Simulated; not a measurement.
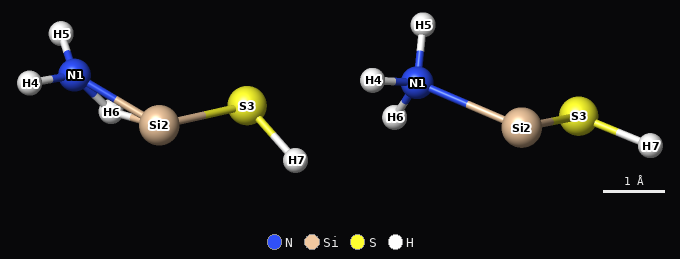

Two geometries of SiNH₄S (charge +1), drawn at one scale. One is the start of a relaxation, the other its converged end. The picture is a ball-and-stick view, seen from a free direction.

The calculation used RKS PBE-D4/def2-SVP. Set-up: force threshold 0.03 eV/Å; at most 250 steps.

Which of the two is the end point?

The right one is the relaxed one. After 9 accepted moves (10 points after the start) the energy has fallen by 9.454 eV. Largest force component: 31 eV/Å at the start, 0.017 eV/Å at the end. The line search rejected the trial step at point 7 of the run, counted from 0. The largest move after the best rigid fit is that of H6, 1.02 Å. Largest moves by element: H 1.02 Å, Si 0.66 Å, S 0.23 Å, N 0.21 Å. Some distances before and after: Si2–H6 1.049 → 2.641 Å, N1–Si2 1.642 → 2.055 Å, Si2–S3 2.042 → 2.127 Å, N1–H4 1.012 → 1.036 Å. Bonds break, among them: Si2–H6 (1.05 → 2.64 Å). Bond angles that change, for instance: Si2–N1–H6 38.1° → 113.1°, N1–Si2–S3 119.9° → 90.1°, H4–N1–H6 135.9° → 106.5°.

Timing: the run behind this (7 atoms in its input) took 14 s on 2 threads of AMD EPYC 7R43. Launch command: `dft run in.yaml --threads 2 --pin off --events-out ev --progress --plain --max-ram 4352MiB`. The host was shared, and the program was a development build.
